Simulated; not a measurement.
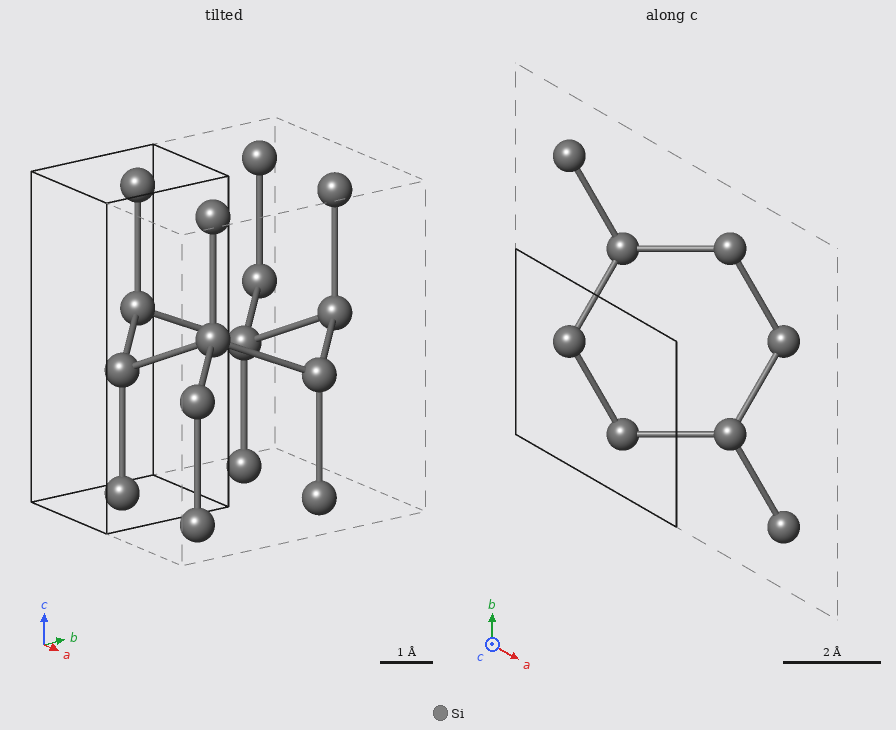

The structure above is drawn in ball-and-stick style and viewed slightly off an axis and along the c axis. The solid frame is a single conventional unit cell within a 2×2×1 block.

Si, space group P6_3/mmc (No. 194), a = 3.83 Å, b = 3.83 Å, c = 6.47 Å, α = 90.00°, β = 90.00°, γ = 120.00°.

The calculation used DFT, r2SCAN, plane waves, PAW, with a cutoff energy of 500 eV, the zone sampled with 6×6×4 points, no spin polarisation.

> Is it conducting or gapped at this level?

A semiconductor at this level, with a gap of 0.71 eV, indirect; the smallest direct gap is 1.51 eV.

> How large is ε∞?

ε∞ averages 11.8.

The structure was taken from a structure type filled with this element by a generator (whether the element takes this form wasn't checked). The cell was then strained or its atoms displaced on purpose. An electronic-structure calculation with the program was run on it.

The run behind this (4 atoms in its input) took 68 s of wall time on 2 threads of AMD EPYC 7R13 (Zen 3), with a peak memory of 1.7 GiB. The host was shared, and the program was a development build.
